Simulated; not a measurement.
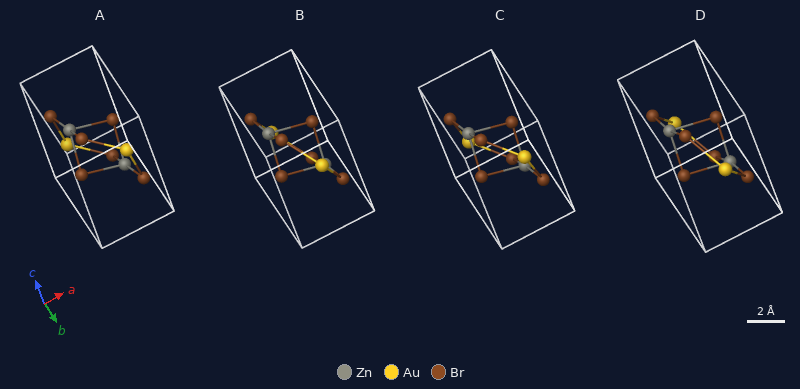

4 geometries from one relaxation of solid ZnAuBr3 (built on the CoNiO3-2 type type), in shuffled order. The picture is a ball-and-stick view of the cell of the calculation, seen from a free direction.

These are results of an electronic-structure code, DFT, PBEsol, plane waves, PAW, not measurements. Set-up: plane-wave cutoff 420 eV; k-point mesh 4 × 4 × 4; occupations fermi dirac; smearing width 0.03 eV; no spin polarisation; cell and atoms relaxed; force threshold 0.01 eV/Å; at most 120 steps.

> Put them in the order of the run, from the start to the converged end.

D, B, C, A. They are steps 0, 3, 6, 13, at +213 meV per atom, +74.1 meV per atom, +31.7 meV per atom relative to the last. Over 11 accepted moves (13 points after the start) the energy falls by 213 meV per atom. Largest force component: 0.14 eV/Å at the start, 0.0021 eV/Å at the end. The pressure goes from −6.12 to 0.01 GPa. The line search rejected the trial step at point 9 of the run. At 1 point the geometry stayed and the basis and grid were re-selected for the new cell (energy shift of 0.8 meV per atom at most each time). The largest moves relative to the cell, 1.34 Å, are those of Au atoms. Largest moves by element: Au 1.34 Å, Zn 0.15 Å, Br 0.15 Å. The volume changes by −14.4 %, with a 7.132 → 6.747 Å (−5.4 %), b 7.133 → 6.746 Å (−5.4 %), c 7.787 → 7.491 Å (−3.8 %), α 90.4° → 90.2°, β 116.8° → 116.6°, γ 119.3° → 120.0°. Among the contacts that change: Au–Br 3.085 → 4.026 Å, Au–Br 3.127 → 4.048 Å, Au–Br 2.938 → 2.542 Å, Br–Zn 2.818 → 2.617 Å. Bonds break, among them: Au–Br (3.08 → 4.03 Å), Au–Br (3.09 → 4.03 Å). Bond angles that change, for instance: Zn–Br–Au 129.2° → 107.4°, Zn–Br–Au 127.7° → 107.2°, Zn–Br–Au 127.3° → 107.2°. Within 0.06 Å the space group is P-1 at the start and R-3 at the end; at a tighter tolerance small leftover displacements or strains of the cell lower it. Cost: 3.6 min on 4 threads of Arm Neoverse V2, with other jobs on the host, peak memory 0.99 GiB.
